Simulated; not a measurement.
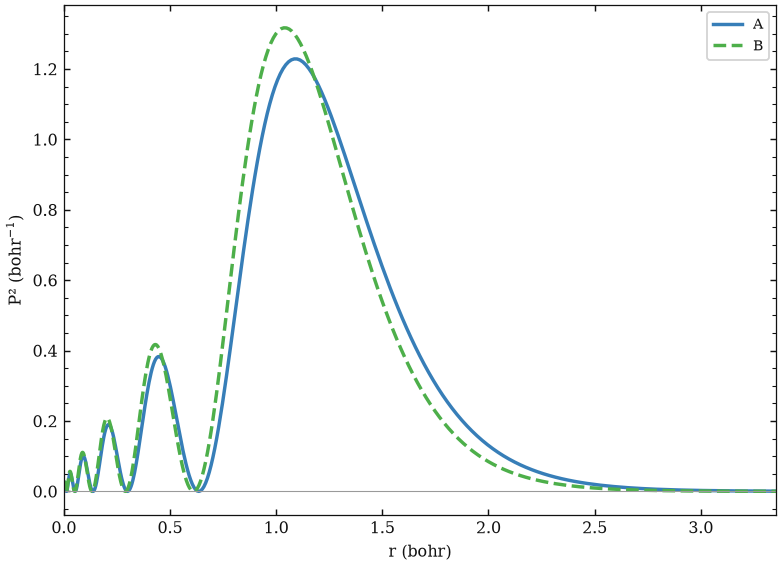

Two nuclei with the same 101 electrons, [Rn] 5f14 7s1 (high spin), were computed: No⁺; Rf³⁺. Computed with the in-house radial solver: scalar-relativistic Kohn-Sham, LB94 model potential, spin-polarised, spherical densities, finite nucleus.

The plot shows P² of the 6s up orbital in both runs (large components where relativistic).

Q: Which curve belongs to which run?

Answer: A is No⁺ (⟨r⟩ = 1.20 bohr, eigenvalue −78.3 eV); B is Rf³⁺ (⟨r⟩ = 1.13 bohr, eigenvalue −114.8 eV). The larger nuclear charge pulls the orbital in.

Time and hardware: of two timed runs behind this, the shorter took 10 s of wall time and the longer 14 s, on one thread (processor not recorded).
